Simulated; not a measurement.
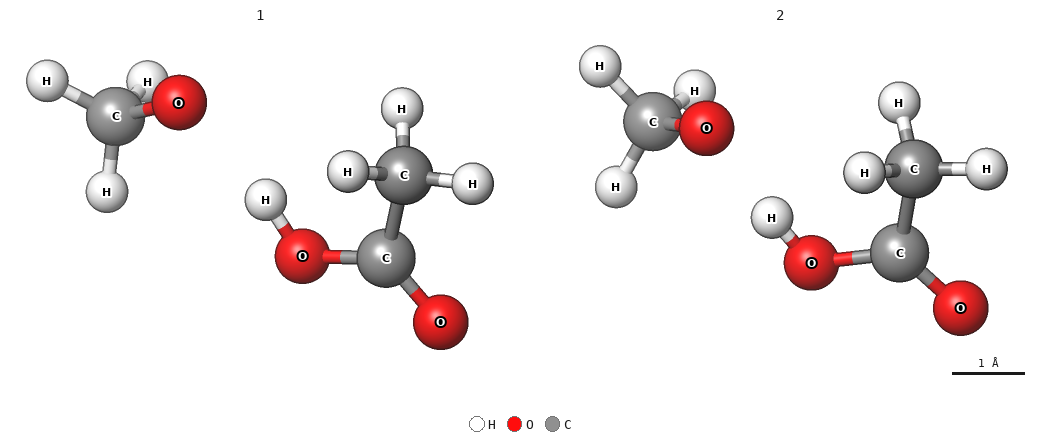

Two geometries of C3H7O3 (multiplicity 2) (started from a transition state, displaced along its imaginary mode), drawn at one scale. One is the start of a relaxation, the other its converged end. The picture is a ball-and-stick view, seen at a tilt.

Method: UKS PBE0-D4/def2-TZVP. (force threshold 0.005 eV/Å; at most 200 steps)

### Which one is relaxed?

Structure 1 is the relaxed one. After 22 accepted moves (23 points after the start) the energy has fallen by 38.7 kJ/mol. Largest force component: 4.3 eV/Å at the start, 0.0048 eV/Å at the end. The line search rejected the trial step at point 17 of the run, counted from 0. The forces were under the threshold at step 18 (counted from 0), but the run went on from there. The atom that moves furthest after the best rigid fit is an H atom (0.51 Å). By element the largest moves are H 0.51 Å, O 0.40 Å, C 0.25 Å. Near-neighbour distances that change, for instance: H–O 0.895 → 0.976 Å, C–H 1.104 → 1.110 Å. Among the angles between lasting bonds that change: O–C–H 103.0° → 112.8°, H–C–H 111.6° → 105.9°, O–C–H 110.6° → 105.1°. The run took about 40 s of wall time on a shared GPU.

Hardware: one NVIDIA H100 GPU, with 2 threads of AMD EPYC 7R13. The host and GPU were shared, and the program was a development build.
